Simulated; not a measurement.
# AgRh in the L11 ordering: electron–phonon coupling and resistivity

Wanted: the electron–phonon coupling λ, α²F(ω) and the phonon-limited resistivity of AgRh in the L11 ordering, on meshes from cheap to dear.

Main program and level: unnamed code; DFT LDA, scalar-relativistic, plane waves, PAW, in the first sound run; inputs show where later runs differ.

The structure was built from a prototype and need not be the compound's stable phase.

## (1) Starting point

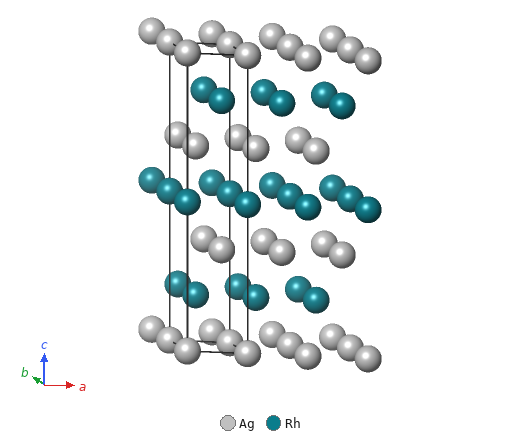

The cell as given, slightly off an axis (silver light grey, rhodium blue). 3×2×1 cells are drawn. This picture shows the conventional cell, with its axes. Some periodic images of atoms are drawn too.

Coordinates:

```cif
data_structure
_symmetry_space_group_name_H-M 'R-3m:H'
_symmetry_Int_Tables_number 166
_cell_length_a 2.7933
_cell_length_b 2.7933
_cell_length_c 13.6843
_cell_angle_alpha 90.000
_cell_angle_beta 90.000
_cell_angle_gamma 120.000
_cell_volume 92.47
loop_
_atom_site_label
_atom_site_type_symbol
_atom_site_symmetry_multiplicity
_atom_site_Wyckoff_symbol
_atom_site_fract_x
_atom_site_fract_y
_atom_site_fract_z
_atom_site_occupancy
Ag1 Ag 3 a 0.00000 0.00000 0.00000 1
Rh1 Rh 3 b 0.66667 0.33333 0.83333 1
```

## (2) Rough relaxation

The start is far from rest, so a relaxation with loose thresholds does the first part.

Input file input.yaml:

```yaml
crystal:
  lattice:
    - [3.95032, 1.97516, 1.97516]
    - [1.97516, 3.95032, 1.97516]
    - [1.97516, 1.97516, 3.95032]
  atoms:
    - { symbol: Ag, position: [0.0, 0.0, 0.0] }
    - { symbol: Rh, position: [0.5, 0.5, 0.5] }
kpoints:
  mp_grid: { grid: [9, 9, 9] }
hamiltonian:
  xc: lda
scf:
  occupations: { method: gaussian, width: 0.1 }
output:
  forces: true
  stress: true
  eigenvalues: true
relax:
  adjacent_minimum: "off"
  f_tol: 0.05
  max_steps: 80
  cell: { stress_tol: 0.5 }
```

Command:

```sh
$ dft run input.yaml --threads 4 --pin off --max-ram 8192MiB --backend cpu --events-out ev --progress --plain --runs-dir out
```

Numbers of over 12 decimals in the logs are rounded to 6 here.

Log:

```text
The last accepted step is kept in <dir> (removed where the run ends without a failure and the disk answers)
basis.fft_grid_basis auto: the FFT boxes are laid along the combinations [[1, 0, -1], [0, 1, -1], [0, 0, 1]] of the cell's own vectors, 2.793, 2.793 and 4.838 Å long. The dense box has 20×20×36 points. Along the cell's own vectors, as sized, it would have 36×36×36, 3.24 times as many. Of the 12 symmetry operations that the crystal satisfies within crystal.symmetry.tolerance (time reversal apart; of a slab, those that [...]
Engine: dft, aarch64-unknown-linux-gnu
Pseudopotentials: kind: paw
Pseudopotential: Ag, paw, valence charge 19, recommended cutoff 420 eV (normal), Ag.paw
Pseudopotential: Rh, paw, valence charge 17, recommended cutoff 420 eV (normal), Rh.paw
Functional definition: SPW92
  exchange = slater_x
  correlation = pw_c
Crystal: 2 atoms, lattice volume = 30.822 Å³
Basis set: ecut = 420 eV, 609 PW (Γ), FFT grids on a1−a3, a2−a3, a3
Bands: 22, of which v1, the nominal top of the filled ones, is band 18 counted from 1 (17 counted from 0)
Symmetry: 12 space group operations
Space group: R-3m (ITA 166), of the structure as read, at distance tolerance 3.1e-5 Å
k-points: 85 of 729
Non-local potential: Ag, projectors of the file, l = 0: 3, l = 1: 2, l = 2: 2, l = 3: 1
Non-local potential: Rh, projectors of the file, l = 0: 3, l = 1: 2, l = 2: 2, l = 3: 1
PAW form: soft (Blöchl's): semilocal exchange-correlation on the pseudo side does not see the compensation charge
PAW frozen core: Ag, regenerated for the run's functional, and the local potential with it (the file was generated under x = pbe(κ = 0.804, μ = 0.219515), c = pbe(β = 0.066725))
PAW frozen core: Rh, regenerated for the run's functional, and the local potential with it (the file was generated under x = pbe(κ = 0.804, μ = 0.219515), c = pbe(β = 0.066725))
PAW one-centre angular grid: Ag, 590 points (default); XC on 64 Gauss nodes
PAW one-centre angular grid: Rh, 590 points (default); XC on 64 Gauss nodes
Initial density: superposition of atomic densities (neutral atoms: chi_scale 0, normalization atom), corrected by the library's trained network
Initial wavefunctions: pseudopotential atomic-orbital guess
Functional: x = slater, c = lda
SCF iter   1: F=—  HF=-13736.224133 eV  |F-HF|=—  |Δ(HF+E_count)|=         —  Δρ=1.41e-2  dr2=4.82e-2  ethr=1.77e-3  ⟨swp⟩=4.9  Hψ=7076  notcnv=0
preconditioner: auto → Kerker (q_TF=auto, 2.800 Å⁻¹)  [metal: Δε(μ)=0.015 eV  Ē_g=9.353 eV  σ=0.100 eV  W_gap=0.09  n_scr=16 (ndim 8)  ℏωp=29.9 eV  f_vac=0.000  D(μ)=3.14/eV (n_scr^D=36)]
SCF iter   2: F=—  HF=-13736.214045 eV  |F-HF|=—  |Δ(HF+E_count)|=   1.01e-2  Δρ=5.36e-3  dr2=6.48e-3  ethr=1.34e-4  ⟨swp⟩=2.1  Hψ=3411  notcnv=0
SCF iter   3: F=—  HF=-13736.212165 eV  |F-HF|=—  |Δ(HF+E_count)|=   1.88e-3  Δρ=2.00e-3  dr2=1.25e-3  ethr=1.80e-5  ⟨swp⟩=2.0  Hψ=2172  notcnv=0
SCF iter   4: F=—  HF=-13736.211777 eV  |F-HF|=—  |Δ(HF+E_count)|=   3.87e-4  Δρ=4.08e-4  dr2=1.03e-4  ethr=3.46e-6  ⟨swp⟩=1.9  Hψ=2707  notcnv=0
SCF iter   5: F=—  HF=-13736.211744 eV  |F-HF|=—  |Δ(HF+E_count)|=   3.37e-5  Δρ=2.04e-4  dr2=2.74e-5  ethr=2.86e-7  ⟨swp⟩=2.7  Hψ=3212  notcnv=0
SCF iter   6: F=—  HF=-13736.211744 eV  |F-HF|=—  |Δ(HF+E_count)|=   1.54e-7  Δρ=1.70e-4  dr2=6.43e-6  ethr=7.61e-8  ⟨swp⟩=2.3  Hψ=2449  notcnv=0
SCF iter   7: F=—  HF=-13736.211743 eV  |F-HF|=—  |Δ(HF+E_count)|=   9.32e-7  Δρ=3.69e-5  dr2=3.02e-7  ethr=1.79e-8  ⟨swp⟩=2.0  Hψ=3145  notcnv=0
SCF iter   8: F=-13736.211743 eV  HF=-13736.211743 eV  |F-HF|=1.90e-9  |Δ(HF+E_count)|=   4.11e-8  Δρ=5.45e-6  dr2=4.98e-9  ethr=2.78e-10  ⟨swp⟩=4.4  Hψ=6350  notcnv=0
SCF 1 converged in 8 iterations: F = -13736.211743 eV  dr2 = 4.98e-9
  greatest PAW one-centre occupation: 1.002 electrons in one spin orbital (limit 2), on the Ag atom at site 0 (counted from 0), in its partial waves of l = 0
relax step   1: F+E_penalty+E_count = -13736.21174253 eV  Δ(F+E_penalty+E_count) = +0.000e0 eV  max|allowed force component| = 8.415e-28 eV/Å  Δτ_max = 0.0000 Å  P = -11.091 GPa  Ω = 30.822 Å³  (8 SCF iters, dr2 threshold 1.00e-7 eV, accepted)
Crystal: 2 atoms, lattice volume = 27.415 Å³
Basis set: ecut = 420 eV, 543 PW (Γ), FFT grids on a1−a3, a2−a3, a3
Initial density: handed on by an earlier stage of this run
Initial wavefunctions: those handed on with the density
iter 1 solved again at ethr=1.17e-4 eV; its pass at ethr=3.10e-3 eV (dr2=4.22e-2 eV) is discarded
SCF iter   1: F=—  HF=-13736.232787 eV  |F-HF|=—  |Δ(HF+E_count)|=         —  Δρ=1.41e-2  dr2=4.14e-2  ethr=1.17e-4  ⟨swp⟩=1.0  Hψ=9652  notcnv=0
preconditioner: auto → Kerker (q_TF=auto, 2.855 Å⁻¹)  [metal: Δε(μ)=0.065 eV  Ē_g=10.388 eV  σ=0.100 eV  W_gap=0.33  n_scr=10 (ndim 8)  ℏωp=31.7 eV  f_vac=0.000  D(μ)=2.49/eV (n_scr^D=28)]
SCF iter   2: F=—  HF=-13736.222647 eV  |F-HF|=—  |Δ(HF+E_count)|=   1.01e-2  Δρ=5.78e-3  dr2=5.74e-3  ethr=1.15e-4  ⟨swp⟩=2.2  Hψ=2698  notcnv=0
SCF iter   3: F=—  HF=-13736.221252 eV  |F-HF|=—  |Δ(HF+E_count)|=   1.40e-3  Δρ=2.06e-3  dr2=5.09e-4  ethr=1.60e-5  ⟨swp⟩=2.4  Hψ=2461  notcnv=0
SCF iter   4: F=—  HF=-13736.221213 eV  |F-HF|=—  |Δ(HF+E_count)|=   3.85e-5  Δρ=4.30e-4  dr2=6.62e-5  ethr=1.41e-6  ⟨swp⟩=2.9  Hψ=3491  notcnv=0
SCF iter   5: F=—  HF=-13736.221205 eV  |F-HF|=—  |Δ(HF+E_count)|=   7.61e-6  Δρ=2.09e-4  dr2=5.92e-6  ethr=1.84e-7  ⟨swp⟩=2.4  Hψ=2861  notcnv=0
SCF iter   6: F=—  HF=-13736.221205 eV  |F-HF|=—  |Δ(HF+E_count)|=   4.22e-7  Δρ=5.05e-5  dr2=6.73e-7  ethr=1.64e-8  ⟨swp⟩=2.7  Hψ=3333  notcnv=0
SCF iter   7: F=-13736.221205 eV  HF=-13736.221205 eV  |F-HF|=1.08e-7  |Δ(HF+E_count)|=   1.04e-7  Δρ=2.24e-5  dr2=1.44e-7  ethr=5.56e-10  ⟨swp⟩=4.3  Hψ=6453  notcnv=0
SCF 2 converged in 7 iterations: F = -13736.221205 eV  dr2 = 1.44e-7
relax step   2: F+E_penalty+E_count = -13736.22120486 eV  Δ(F+E_penalty+E_count) = -9.462e-3 eV  max|allowed force component| = 3.198e-28 eV/Å  Δτ_max = 0.0000 Å  P = +14.360 GPa  Ω = 27.415 Å³  energy of the carried Pulay correction = +1.030e-3 eV  (7 SCF iters, dr2 threshold 2.00e-7 eV, accepted)
Crystal: 2 atoms, lattice volume = 29.227 Å³
Basis set: ecut = 420 eV, 561 PW (Γ), FFT grids on a1−a3, a2−a3, a3
iter 1 solved again at ethr=3.43e-5 eV; its pass at ethr=3.10e-3 eV (dr2=1.23e-2 eV) is discarded
SCF iter   1: F=—  HF=-13736.290605 eV  |F-HF|=—  |Δ(HF+E_count)|=         —  Δρ=7.34e-3  dr2=1.22e-2  ethr=3.43e-5  ⟨swp⟩=1.0  Hψ=9454  notcnv=0
preconditioner: auto → Kerker (q_TF=auto, 2.825 Å⁻¹)  [metal: Δε(μ)=0.014 eV  Ē_g=9.872 eV  σ=0.100 eV  W_gap=0.08  n_scr=16 (ndim 8)  ℏωp=30.7 eV  f_vac=0.000  D(μ)=3.34/eV (n_scr^D=36)]
SCF iter   2: F=—  HF=-13736.287584 eV  |F-HF|=—  |Δ(HF+E_count)|=   3.02e-3  Δρ=3.08e-3  dr2=1.87e-3  ethr=3.40e-5  ⟨swp⟩=2.2  Hψ=2726  notcnv=0
SCF iter   3: F=—  HF=-13736.287151 eV  |F-HF|=—  |Δ(HF+E_count)|=   4.34e-4  Δρ=1.14e-3  dr2=1.87e-4  ethr=5.19e-6  ⟨swp⟩=2.2  Hψ=2432  notcnv=0
SCF iter   4: F=—  HF=-13736.287126 eV  |F-HF|=—  |Δ(HF+E_count)|=   2.42e-5  Δρ=2.08e-4  dr2=1.84e-5  ethr=5.21e-7  ⟨swp⟩=2.1  Hψ=3403  notcnv=0
SCF iter   5: F=—  HF=-13736.287124 eV  |F-HF|=—  |Δ(HF+E_count)|=   2.48e-6  Δρ=1.14e-4  dr2=2.11e-6  ethr=5.10e-8  ⟨swp⟩=2.4  Hψ=3001  notcnv=0
SCF iter   6: F=—  HF=-13736.287124 eV  |F-HF|=—  |Δ(HF+E_count)|=   1.90e-7  Δρ=3.92e-5  dr2=3.79e-7  ethr=5.87e-9  ⟨swp⟩=2.5  Hψ=3094  notcnv=0
SCF iter   7: F=-13736.287124 eV  HF=-13736.287124 eV  |F-HF|=5.63e-8  |Δ(HF+E_count)|=   6.89e-8  Δρ=1.23e-5  dr2=7.04e-8  ethr=5.56e-10  ⟨swp⟩=4.0  Hψ=6053  notcnv=0
SCF 3 converged in 7 iterations: F = -13736.287124 eV  dr2 = 7.04e-8
relax step   3: F+E_penalty+E_count = -13736.28712370 eV  Δ(F+E_penalty+E_count) = -6.592e-2 eV  max|allowed force component| = 1.683e-28 eV/Å  Δτ_max = 0.0000 Å  P = -1.510 GPa  Ω = 29.227 Å³  energy of the carried Pulay correction = +4.650e-4 eV  (7 SCF iters, dr2 threshold 2.00e-7 eV, accepted)
[...]
relax step   4: F+E_penalty+E_count = -13736.28897373 eV  Δ(F+E_penalty+E_count) = -1.850e-3 eV  max|allowed force component| = 4.681e-29 eV/Å  Δτ_max = 0.0000 Å  P = -0.121 GPa  Ω = 29.044 Å³  energy of the carried Pulay correction = +5.188e-4 eV  (5 SCF iters, dr2 threshold 2.00e-7 eV, accepted)
Initial wavefunctions: pseudopotential atomic-orbital guess (no wavefunctions were taken with the density)
iter 1 solved again at ethr=1.73e-8 eV; its pass at ethr=3.10e-3 eV (dr2=6.22e-6 eV) is discarded
SCF iter   1: F=—  HF=-13736.288465 eV  |F-HF|=—  |Δ(HF+E_count)|=         —  Δρ=1.13e-4  dr2=5.19e-7  ethr=1.73e-8  ⟨swp⟩=3.1  Hψ=12592  notcnv=0
preconditioner: auto → Kerker (q_TF=auto, 2.828 Å⁻¹)  [metal: Δε(μ)=0.032 eV  Ē_g=9.885 eV  σ=0.100 eV  W_gap=0.18  n_scr=16 (ndim 8)  ℏωp=30.8 eV  f_vac=0.000  D(μ)=3.15/eV (n_scr^D=36)]
SCF iter   2: F=—  HF=-13736.288460 eV  |F-HF|=—  |Δ(HF+E_count)|=   4.85e-6  Δρ=5.57e-5  dr2=1.32e-7  ethr=1.44e-9  ⟨swp⟩=2.5  Hψ=3174  notcnv=0
SCF iter   3: F=—  HF=-13736.288460 eV  |F-HF|=—  |Δ(HF+E_count)|=   1.83e-8  Δρ=1.91e-5  dr2=1.71e-8  ethr=3.67e-10  ⟨swp⟩=1.0  Hψ=1870  notcnv=0
SCF iter   4: F=-13736.288460 eV  HF=-13736.288460 eV  |F-HF|=3.77e-10  |Δ(HF+E_count)|=  6.86e-10  Δρ=2.45e-6  dr2=9.29e-10  ethr=5.56e-12  ⟨swp⟩=2.5  Hψ=7019  notcnv=0
SCF 5 converged in 4 iterations: F = -13736.288460 eV  dr2 = 9.29e-10
relax step   5: F+E_penalty+E_count = -13736.28846038 eV  Δ(F+E_penalty+E_count) = +5.133e-4 eV  max|allowed force component| = 3.366e-29 eV/Å  Δτ_max = 0.0000 Å  P = -0.120 GPa  Ω = 29.044 Å³  stress off target by 4.31e-1 GPa  SCF on the basis re-selected at this cell (its energy is not comparable with the rows above)  (4 SCF iters)
basis re-selected at this cell: Δ(F+E_penalty+E_count) = +5.133e-4 eV, ΔP = +0.002 GPa vs the last step (what re-selecting the basis moved, of the pressure what is left beyond the Pulay correction that the steps carried, after the strain that the cell walked since its last selection, with what the two solves' SCF thresholds leave and, on support functions, any second-order correction that the steps lacked; it is no m [...]
SCF converged after 4 iterations
Free energy (F): -13736.288460 eV
Harris-Foulkes:  -13736.288460 eV  (|F-HF|=3.77e-10)
Internal energy: -13736.272706 eV  (E = F + TS)
E sigma→0 (E₀):  -13736.280583 eV
Entropy (-TS):   -0.015755 eV (-7.877 meV/atom)
Fermi energy:    20.340951 eV
--- Per-component energies (eV) ---
  E_band       = -284.859466
  E_kinetic    = 1102.942652
  E_local      = -3605.381515  (includes V_loc(G=0)·N_el)
  E_nonlocal   = 447.683025
  E_hartree    = 1485.450044
  E_xc         = -405.241932
  E_vxc        = -514.005502  (∫ρ·V_xc dr)
  E_paw        = -7234.082397  (= ΣΔE_a)
  E_vpaw       = -686.998583  (= ΣTr[D̂ρ^β])
  E_aug_tail   = 0.000988  (compensation charges beyond the density's cutoff)
  E_ewald      = -5528.990859
  E_core_change = 1.347290  (= ΣΔE_core)
  E_smearing   = -0.015755  (= −TS)
  E_closure    = 0.000000  (closes the sum)
  Σ components = -13736.288460   (vs F -13736.288460, Δ=0.00e0)
--- Forces (eV/Å), atoms counted from 1 ---
  atom   1  Ag     0.00000000    -0.00000000     0.00000000
  atom   2  Rh     0.00000000     0.00000000    -0.00000000
  max |Σ_I F_I| component: 7.47e-29 eV/Å
--- Stress (GPa, compression-positive) ---
       -0.119604       0.275539       0.275539
        0.275539      -0.119604       0.275539
        0.275539       0.275539      -0.119604
  P = ⅓ Tr σ = -0.1196 GPa (-1.196 kbar)
--- Band table (eV; the first three rows and the last of 85) ---
  k-point 0: bands = [... 14 lower, 16.7567, 18.4653, 18.4653, 20.4499, 20.5141, 20.5141, 26.7824, 36.2425]
  k-point 1: bands = [... 14 lower, 16.9455, 18.1930, 18.7097, 19.0827, 20.4026, 22.3584, 26.8625, 36.4411]
  k-point 2: bands = [... 14 lower, 16.9874, 17.9667, 18.3894, 19.4408, 20.1183, 24.2167, 27.4801, 33.9441]
  k-point 84: bands = [... 14 lower, 16.9193, 17.9430, 18.2457, 18.4227, 20.1413, 20.2838, 33.5274, 34.6037]
--- Relaxed structure (4 steps of the walk, 4 accepted, 1 SCFs on fresh bases) ---
  F+E_penalty+E_count = -13736.28846038 eV   max|allowed force component| = 3.366e-29 eV/Å   (the final SCF, on the basis selected at the relaxed cell)
  cell:  # Å, volume = 29.0439 Å³
    - [3.903883, 1.982752, 1.982752]
    - [1.982752, 3.903883, 1.982752]
    - [1.982752, 1.982752, 3.903883]
  atoms:
    - { symbol: Ag, position: [0, 0, 0] }
    - { symbol: Rh, position: [0.500000, 0.5, 0.5] }
```

Elapsed: 3.6 s, on 4 threads of Arm Neoverse V2, shared host; peak memory 0.35 GiB; 13 s of CPU time.

The steps of the relaxation:

```
step  energy less that of the first step (eV)  largest force component (eV/Å)  pressure (GPa)  volume (Å³)
   1                                   0.0000                          0.0000          -11.09        30.82
   2                                  -0.0095                          0.0000           14.36        27.41
   3                                  -0.0754                          0.0000           -1.51        29.23
   4                                  -0.0772                          0.0000           -0.12        29.04
  5*                                  -0.0767                          0.0000           -0.12        29.04
```

Relaxation steps marked * repeat the geometry before them on a plane-wave basis chosen anew for their cell, so energy and pressure can jump there.

The run keeps the 12 symmetry operations that it works with, so distortions that break them were not tested.

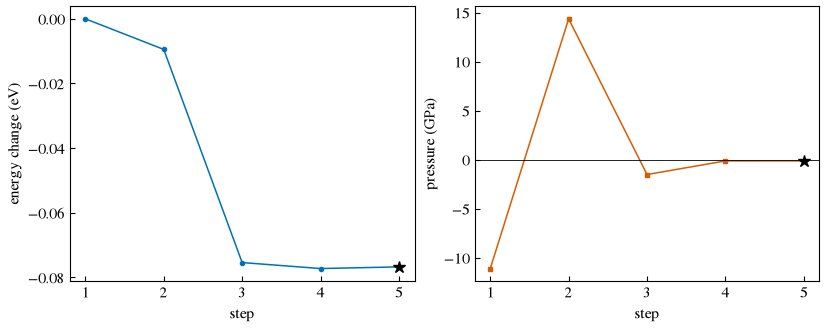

Energy and pressure along the relaxation. Stars mark steps on a basis chosen anew.

| conventional cell, symmetrised | before | after | change |
| --- | --- | --- | --- |
| a (Å) | 2.793 | 2.717 | -2.7 % |
| b (Å) | 2.793 | 2.717 | -2.7 % |
| c (Å) | 13.684 | 13.630 | -0.4 % |
| volume (Å³/atom) | 15.41 | 14.52 | -5.8 % |

The relaxed structure:

```cif
data_structure
_symmetry_space_group_name_H-M 'P 1'
_symmetry_Int_Tables_number 1
_cell_length_a 4.8065
_cell_length_b 4.8065
_cell_length_c 4.8065
_cell_angle_alpha 32.834
_cell_angle_beta 32.834
_cell_angle_gamma 32.834
_cell_volume 29.04
loop_
_atom_site_label
_atom_site_type_symbol
_atom_site_fract_x
_atom_site_fract_y
_atom_site_fract_z
_atom_site_occupancy
Ag1 Ag 0.00000 0.00000 0.00000 1
Rh2 Rh 0.50000 0.50000 0.50000 1
```

Numbers from this step:

| Quantity | Value |
| --- | --- |
| pressure | -0.1196 GPa |
| volume per atom | 14.52 Å³ |
| metallic on mesh | yes |
| gap on the k-mesh | 0 eV |

The largest force is now zero by symmetry and the largest stress component 0.28 GPa.

## (3) Relaxation

The structure is brought to rest under this functional.

Input file input.yaml:

```yaml
crystal:
  lattice:
    - [3.9038828074, 1.9827519286, 1.9827519286]
    - [1.9827519286, 3.9038828074, 1.9827519286]
    - [1.9827519286, 1.9827519286, 3.9038828074]
  atoms:
    - { symbol: Ag, position: [0.0, 0.0, 0.0] }
    - { symbol: Rh, position: [0.5, 0.5, 0.5] }
kpoints:
  mp_grid: { grid: [12, 12, 12] }
hamiltonian:
  xc: lda
scf:
  occupations: { method: gaussian, width: 0.1 }
output:
  forces: true
  stress: true
  eigenvalues: true
  write_density: true
  write_potential: true
  elf: true
  volumetric_format: npy
relax:
  adjacent_minimum: "off"
  f_tol: 0.005
  max_steps: 80
  cell: { stress_tol: 0.05 }
```

Log:

```text
[the first part of the log is left out]
  E_xc         = -405.249221
  E_vxc        = -514.015269  (∫ρ·V_xc dr)
  E_paw        = -7234.116305  (= ΣΔE_a)
  E_vpaw       = -687.050721  (= ΣTr[D̂ρ^β])
  E_aug_tail   = 0.000992  (compensation charges beyond the density's cutoff)
  E_ewald      = -5529.131434
  E_core_change = 1.347290  (= ΣΔE_core)
  E_smearing   = -0.013911  (= −TS)
  E_closure    = 0.000000  (closes the sum)
  Σ components = -13736.298408   (vs F -13736.298408, Δ=0.00e0)
[...]
--- Stress (GPa, compression-positive) ---
        0.000153       0.000683       0.000683
        0.000683       0.000153       0.000683
        0.000683       0.000683       0.000153
  P = ⅓ Tr σ = 0.0002 GPa (0.002 kbar)
--- Band table (eV; the first three rows and the last of 189) ---
[...]
--- Relaxed structure (4 steps of the walk, 4 accepted, 1 SCFs on fresh bases) ---
[...]
cell:  # Å, volume = 29.0357 Å³
    - [3.912278, 1.995553, 1.995553]
    - [1.995553, 3.912278, 1.995553]
    - [1.995553, 1.995553, 3.912278]
  atoms:
    - { symbol: Ag, position: [0, 0, 0] }
    - { symbol: Rh, position: [0.500000, 0.500000, 0.5] }
```

It took 7.1 s on 4 threads; peak memory 0.41 GiB.

Relaxation path:

| step | energy less that of the first step (eV) | largest force component (eV/Å) | pressure (GPa) | volume (Å³) |
| --- | --- | --- | --- | --- |
| 1 | 0.0000 | 0.0000 | -0.16 | 29.04 |
| 2 | -0.0006 | 0.0000 | 0.13 | 29.02 |
| 3 | -0.0005 | 0.0000 | -0.13 | 29.05 |
| 4 | -0.0006 | 0.0000 | 0.00 | 29.04 |
| 5 | -0.0006 | 0.0000 | 0.00 | 29.04 |

The log counts 1 steps on a newly chosen plane-wave basis, not all of them marked here; energy and pressure can jump at such steps.

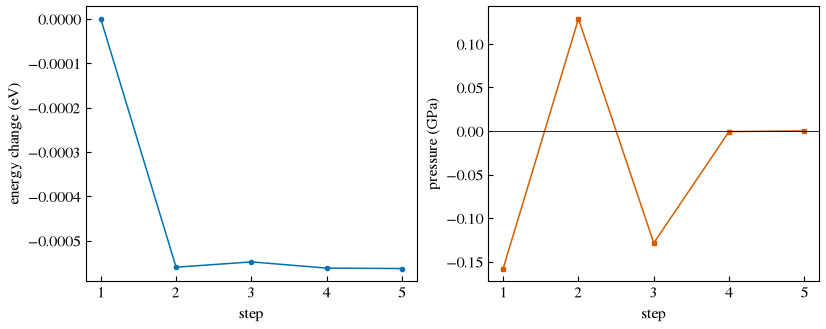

Energy and pressure along the relaxation.

```csv
"conventional cell, symmetrised",before,after,change
a (Å),2.717,2.711,-0.2 %
b (Å),2.717,2.711,-0.2 %
c (Å),13.630,13.689,+0.4 %
volume (Å³/atom),14.52,14.52,-0.0 %
```

Final coordinates:

```cif
data_structure
_symmetry_space_group_name_H-M 'P 1'
_symmetry_Int_Tables_number 1
_cell_length_a 4.8239
_cell_length_b 4.8239
_cell_length_c 4.8239
_cell_angle_alpha 32.635
_cell_angle_beta 32.635
_cell_angle_gamma 32.635
_cell_volume 29.04
loop_
_atom_site_label
_atom_site_type_symbol
_atom_site_fract_x
_atom_site_fract_y
_atom_site_fract_z
_atom_site_occupancy
Ag1 Ag 0.00000 0.00000 0.00000 1
Rh2 Rh 0.50000 0.50000 0.50000 1
```

This step gave:

```
pressure : 1.53e-4 GPa
```

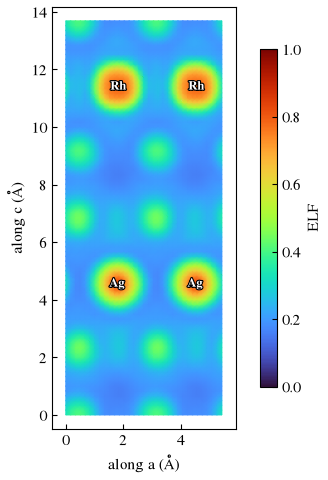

ELF in the ac plane of the conventional cell at fractional y = 0.333, with atoms of Ag and Rh within 0.2 Å of it. It is the smooth field of the valence electrons, not physical close to the nuclei.

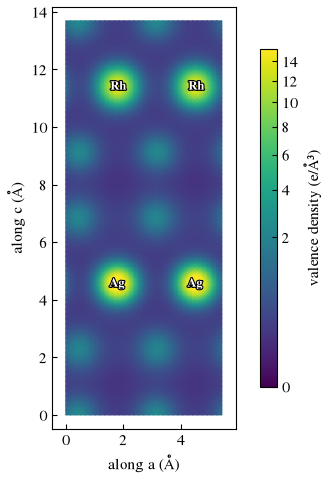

Valence density in the ac plane of the conventional cell at fractional y = 0.333, with atoms of Ag and Rh within 0.2 Å of it. It is the smooth field of the valence electrons, not physical close to the nuclei. The colour scale is stretched toward low values.

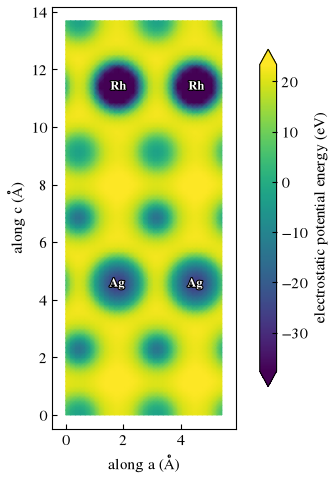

Electrostatic potential energy in the ac plane of the conventional cell at fractional y = 0.333, with atoms of Ag and Rh within 0.2 Å of it. With pseudopotentials it is smooth inside the atoms' cores, unlike the true potential.

The largest force is now zero by symmetry and the largest stress component 6.8e-4 GPa.

(Continued in part 2 of 5.)

[Logs are printed without paths, hosts, clocks, repeated set-up lines and the standing remarks that a program may print on its own settings, such as how far it seeks lower states.]

[Hosts, paths, dates, database ids (printed as entryN), source tags and the programs' standing remarks are cut or masked in the printed files.]
